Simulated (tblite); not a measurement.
## Run report: B$_{2}$NH$_{5}$, frequency calculation

B$_{2}$NH$_{5}$, SMILES BNB, computed with GFN2-xTB harmonic vibrations, gas phase (tblite 0.8.0).

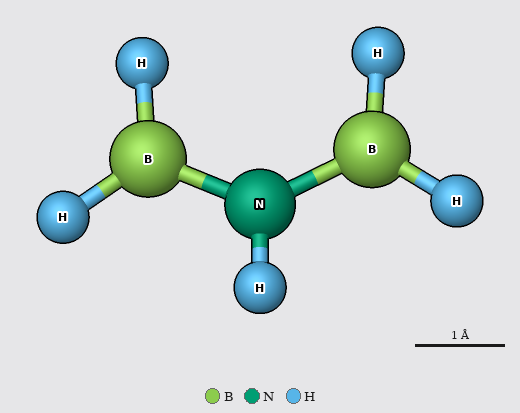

**Figure 1.** The structure as given in the input (ball-and-stick view, seen at a tilt).

Input:
```
{"job": {"kind": "ir", "xc": "GFN2-xTB", "basis": "xTB"}, "charge": 0, "multiplicity": 1}
B      1.271351     0.107910     0.127219
N     -0.027972    -0.436962     0.134897
B     -1.245814     0.196912    -0.182178
H      2.181880    -0.572606     0.414875
H      1.414666     1.229413    -0.167475
H     -0.095460    -1.411207     0.400763
H     -1.236783     1.321592    -0.499544
H     -2.243754    -0.416227    -0.122208
```

The first line tells a small driver script what to run in tblite; the rest is the geometry in Å.

Machine: 1 CPU thread, shared host.

Run as:
```bash
OMP_NUM_THREADS=1 python <driver script> task.json out
```

Output:
```
mode    cm-1     km/mol
  1     270.5      2.19
  2     362.1      0.00
  3     370.7      0.95
  4     858.5    360.33
  5     859.4      1.93
  6     867.1      0.23
  7     872.0     28.23
  8     934.8     25.82
  9    1066.4     20.15
 10    1163.2     11.37
 11    1258.7     62.73
 12    1271.6     26.09
 13    1406.5    417.28
 14    2612.3    278.91
 15    2617.5     17.17
 16    2662.9      7.48
 17    2671.6    284.37
 18    3408.6      4.90
ZPE 152.730  H(298)-E 166.639  G(298)-E 89.023 kJ/mol  S 260.33 J/(mol K)
```

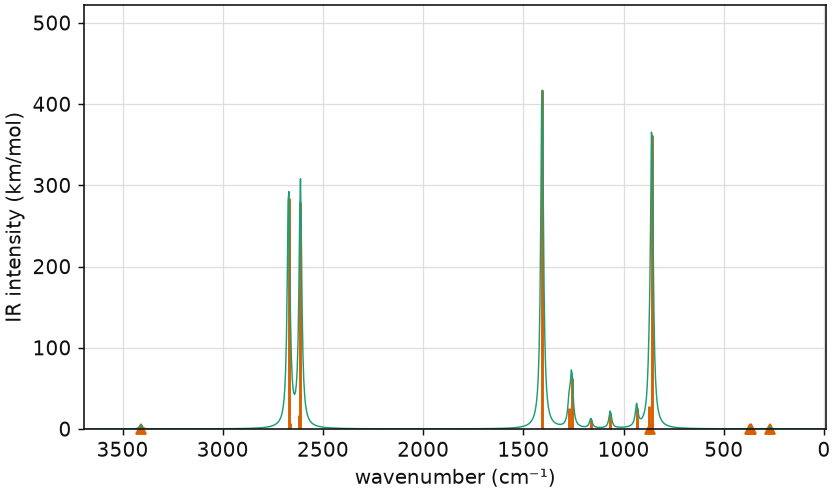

**Figure 2.** Harmonic infrared spectrum, unscaled: sticks (degenerate modes added up, dark ones marked on the axis) with a Lorentzian envelope of 16 cm⁻¹ full width, scaled to the tallest stick. 18 modes from 270 to 3409 cm⁻¹, none imaginary. The strongest line is at 1406 cm⁻¹ (417 km/mol).

Summary:

| quantity | value |
| --- | --- |
| outcome | converged |
| total energy | −217.3496 eV |
| zero-point energy | 36.5030 kcal/mol |
| peak memory | 0.19 GiB |

Run time: the GFN2-xTB harmonic vibrations run behind this (8 atoms in its input) needed 0.09 s of wall time on one thread of Arm Neoverse V2. The machine was shared with other jobs, which can slow a run.
